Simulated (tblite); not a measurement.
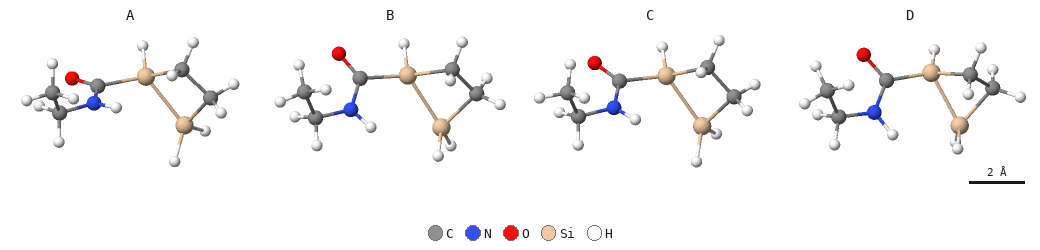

4 geometries from one relaxation of C₅H₁₃NOSi₂, in shuffled order. Style: ball-and-stick. Shown at a tilt.

Level of theory: GFN2-xTB geometry optimisation, gas phase in tblite. 

Put them in the order of the run, from the start to the converged end.

D, B, C, A. They are steps 0, 27, 67, 128, at +2.405 eV, +0.215 eV, +0.070 eV relative to the last. Over 128 geometry steps the energy falls by 2.405 eV. The largest moves after the best rigid fit, 1.48 Å, are those of O and H atoms. By element the largest moves are O 1.48 Å, H 1.47 Å, C 0.68 Å, Si 0.62 Å, N 0.35 Å. Among the contacts that change: C–Si 2.334 → 2.705 Å, Si–Si 2.225 → 2.331 Å, C–Si 1.829 → 1.934 Å, C–Si 1.815 → 1.919 Å. Bond angles that change, for instance: C–C–Si 86.8° → 101.7°, Si–C–C 88.0° → 100.7°, C–Si–H 117.2° → 105.4°. Among other motions, torsion angles change about C–N by about 60°, C–C by about 40°, Si–Si by about 35°. The run took 2.4 s on 1 thread of Arm Neoverse N1, on a shared host.
